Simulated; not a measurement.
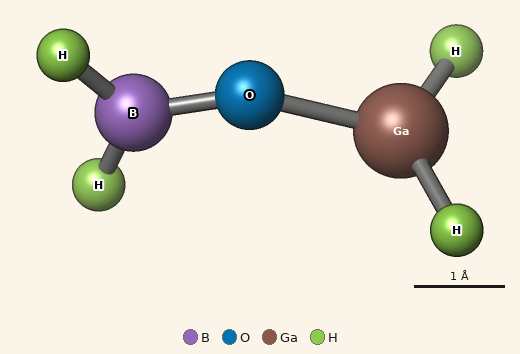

**Figure 1.** The input geometry (ball-and-stick view, seen at a tilt). Sticks mark near contacts.

Single-point calculation of GaBH4O

- system: GaBH4O, SMILES B[O][GaH2]
- method: RKS PBE1PBE-d3bjatm/aug-cc-pVTZ

The geometry comes from this level: PBE0-D4/def2-TZVP.

Input file:
```yaml
crystal:
  periodic: [false, false, false]
  atoms:
    - {symbol: B, position_ang: [-1.124345, 0.110456, -0.970912]}
    - {symbol: O, position_ang: [-0.021343, 0.384361, -0.278027]}
    - {symbol: Ga, position_ang: [1.162236, -0.078716, 0.979488]}
    - {symbol: H, position_ang: [-1.742429, -0.908901, -0.772804]}
    - {symbol: H, position_ang: [-1.498472, 0.898475, -1.802533]}
    - {symbol: H, position_ang: [0.831910, 0.459530, 2.400664]}
    - {symbol: H, position_ang: [2.392435, -0.865204, 0.444123]}
basis:
  gaussian: {orbitals: aug-cc-pVTZ}
hamiltonian: {xc: {name: PBE1PBE}, dispersion: d3bjatm}
```

Hardware: 2 threads of Arm Neoverse N1, 23 GiB of memory available, shared host.

Command:
```bash
dft run in.yaml --threads 2 --pin off --events-out ev --progress --plain --max-ram 4352MiB
```

Log:
```
Error: YAML parse error: error: line 13 column 19: hamiltonian.xc: no functional is named "PBE1PBE"; the names, which are not case-sensitive, are SVWN5, SPW92, PBE, PBE0, PBEsol, revPBE, revPBE0, RPBE, rPW86-PBE, HSE06, wPBEh, LC-wPBE, HISS, HF, BLYP, B3LYP, B3LYP5, BHLYP, CAM-B3LYP, r2SCAN, r2SCANh, r2SCAN0, r2SCAN50, B97, wB97, wB97X, wB97X-V, B97M-V, wB97M-V, B2PLYP, B2GP-PLYP, PBE0-DH, PBE-QIDH
  --> <input>:13:19
   |
11 | basis:
12 |   gaussian: {orbitals: aug-cc-pVTZ}
13 | hamiltonian: {xc: {name: PBE1PBE}, dispersion: d3bjatm}
   |                   ^ hamiltonian.xc: no functional is named "PBE1PBE"; the names, which are not case-sensitive, are SVWN5, SPW92, PBE, PBE0, PBEsol, revPBE, revPBE0, RPBE, rPW86-PBE, HSE06, wPBEh, LC-wPBE, HISS, HF, BLYP, B3LYP, B3LYP5, BHLYP, CAM-B3LYP, r2SCAN, r2SCANh, r2SCAN0, r2SCAN50, B97, wB97, wB97X, wB97X-V, B97M-V, wB97M-V, B2PLYP, B2GP-PLYP, PBE0-DH, PBE-QIDH
```

What the run reported:

```json
{"quantity": "outcome", "value": "refused by the program"}
```

A setting was made wrong on purpose: method. The program refused the input: “YAML parse error: error: line 13 column 19: hamiltonian.xc: no functional is named "PBE1PBE" …”

Run time: the run behind this (7 atoms in its input) lasted 0.05 s of wall time on 2 threads of Arm Neoverse N1. The machine was shared, and the program was a development build.
